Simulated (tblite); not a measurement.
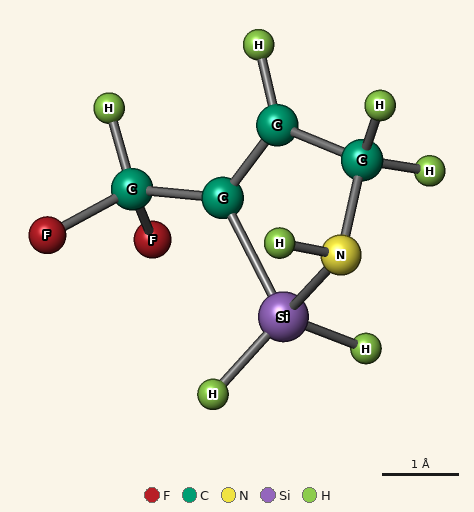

C₄H₇F₂NSi, before the relaxation. Style: ball-and-stick. Shown from a free direction.

Level of theory: tblite, GFN2-xTB geometry optimisation, gas phase.

```xyz
15

F     2.4786    0.4975    1.4183
C     2.1237   -0.1551    0.2322
F     2.7253    0.5183   -0.7957
C     0.6551   -0.1149   -0.0040
C    -0.2117   -1.1217   -0.0937
C    -1.5876   -0.7300   -0.3383
N    -1.9161    0.5276    0.2973
Si   -0.3999    1.4076   -0.1962
H     2.5033   -1.2102    0.3569
H     0.1250   -2.1719   -0.0061
H    -1.7570   -0.6195   -1.4418
H    -2.3070   -1.4788    0.0923
H    -1.8171    0.3970    1.3555
H    -0.0368    2.4731    0.6864
H    -0.5821    1.7889   -1.5849
```

> Where does the relaxation end?

Over 68 geometry steps the energy falls by 87.9 kJ/mol. The largest move after the best rigid fit is that of H13, 1.77 Å. Largest moves by element: H 1.77 Å, N 0.39 Å, C 0.28 Å, Si 0.25 Å, F 0.25 Å. Near-neighbour distances that change, for instance: N7–Si8 1.821 → 1.716 Å, N7–H13 1.071 → 1.004 Å, C5–C6 1.451 → 1.492 Å, F1–C2 1.400 → 1.363 Å. Bond angles that change, for instance: Si8–N7–H13 104.5° → 127.4°, C6–N7–Si8 96.4° → 117.1°, N7–Si8–H15 106.4° → 114.4°. Among other motions, torsion angles change about C5–C6 by about 30°, C4–Si8 by about 25°.

Step by step:

```csv
step,"E − E(0), kJ/mol"
0,0.00
1,-26.52
2,-34.12
3,-38.82
4,-41.56
5,-43.22
6,-44.31
7,-45.66
8,-46.94
9,-48.49
10,-50.21
13,-55.26
16,-59.17
19,-63.64
22,-68.99
25,-75.29
28,-79.83
31,-82.46
34,-84.53
37,-85.65
41,-86.81
44,-87.25
47,-87.54
50,-87.74
53,-87.80
56,-87.85
59,-87.87
62,-87.88
65,-87.89
68,-87.90
```

Final geometry:

```xyz
15

F     2.6136    0.4321    1.2246
C     2.1459   -0.1728    0.0965
F     2.7165    0.5066   -0.9379
C     0.6665   -0.1025    0.0288
C    -0.1233   -1.1667   -0.0425
C    -1.5879   -0.8906   -0.1038
N    -1.7579    0.5412   -0.0543
Si   -0.3334    1.4949    0.0266
H     2.5527   -1.1976    0.0806
H     0.2116   -2.1947   -0.0589
H    -2.0083   -1.3114   -1.0287
H    -2.0978   -1.3811    0.7380
H    -2.7070    0.8647   -0.1018
H    -0.2035    2.2615    1.2674
H    -0.0921    2.3243   -1.1566
```

After the run, drawn alike:

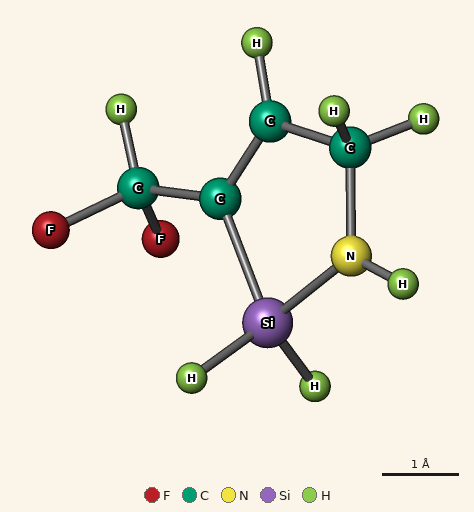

Time and hardware: the GFN2-xTB geometry optimisation behind this (15 atoms in its input) took 0.7 s on one thread of Intel Xeon at 2.7 GHz, with a peak memory of 0.18 GiB. The host was shared, so the time is rough.
